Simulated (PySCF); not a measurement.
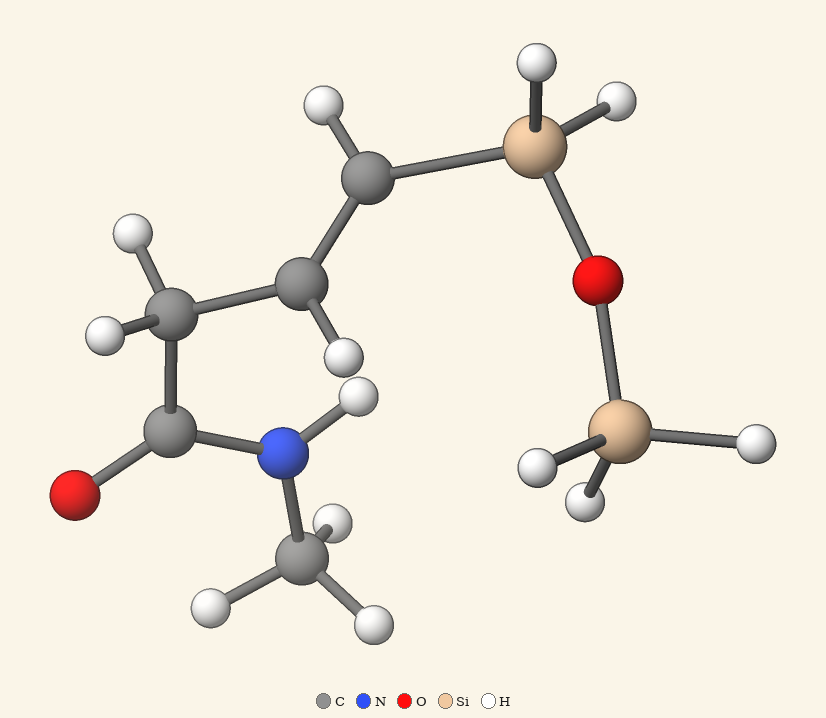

The computed structure is the end point of a GFN2-xTB optimisation. No frequency run is at hand to confirm it as a minimum. Level of theory: PBE0/pcSseg-1, gas phase (PySCF 2.14.0).

Question: Give the dipole moment at this level.

Answer: 2.96 D.

Question: What is the HOMO–LUMO gap?

Answer: 6.47 eV.

Question: Estimate the HOMO energy (Kohn–Sham orbital).

Answer: −7.17 eV.

The geometry is semi-empirical. Around Si such bond lengths and angles can be off by a tenth of an ångström or more and by several degrees, and values that hang on the shape move with them.

Time and hardware: the PBE0/pcSseg-1 NMR shielding run behind this (23 atoms in its input) took 2 min of wall time on one thread of Arm Neoverse N1, with a peak memory of 1.1 GiB. The host was shared with other jobs, which can slow a run.
